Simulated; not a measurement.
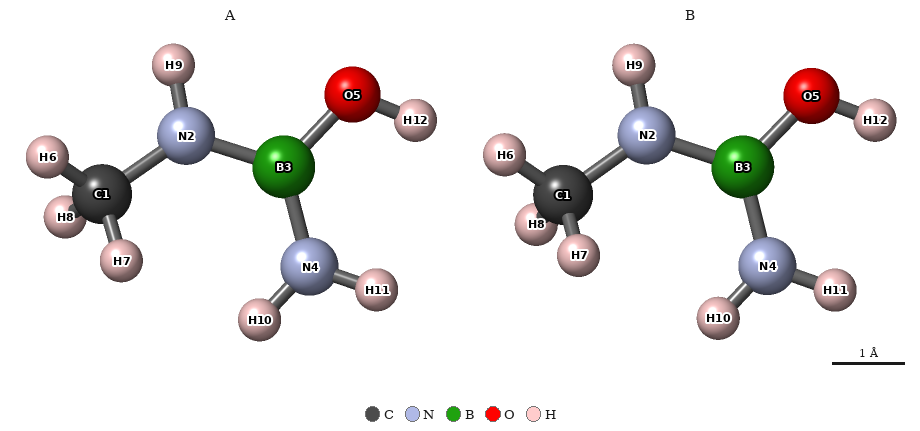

Two geometries of CH₇BN₂O, drawn at one scale. One is the start of a relaxation, the other its converged end. Style: ball-and-stick. Shown face on.

Level of theory: RKS PBE0-D4/def2-TZVP. Settings: force threshold 0.005 eV/Å; at most 150 steps.

### Which of the two is the end point?

Structure B is the relaxed one. The start comes from PBE-D4/def2-SVP. The largest moves after the best rigid fit, 0.18 Å, are those of H8 and H11. By element the largest moves are H 0.18 Å, N 0.05 Å, O 0.04 Å, C 0.02 Å, B 0.01 Å. Among the contacts that change: C1–H6 1.113 → 1.092 Å, C1–H8 1.119 → 1.099 Å, N2–H9 1.020 → 1.005 Å, N2–B3 1.429 → 1.415 Å. Over 11 accepted moves (15 points after the start) the energy falls by 1.24 kcal/mol. The largest force component goes from 0.64 to 0.0019 eV/Å. The line search rejected the trial steps at points 3, 5, 9, 14 of the run, counted from 0.

Time and hardware: the PBE0-D4/def2-TZVP relaxation behind this (12 atoms in its input) took 42 s (wall time) on 4 threads of Arm Neoverse V1. Command: `dft run in.yaml --threads 4 --pin off --events-out ev --progress --plain --max-ram 10444MiB`. The host was shared with other jobs. The program was a development build.
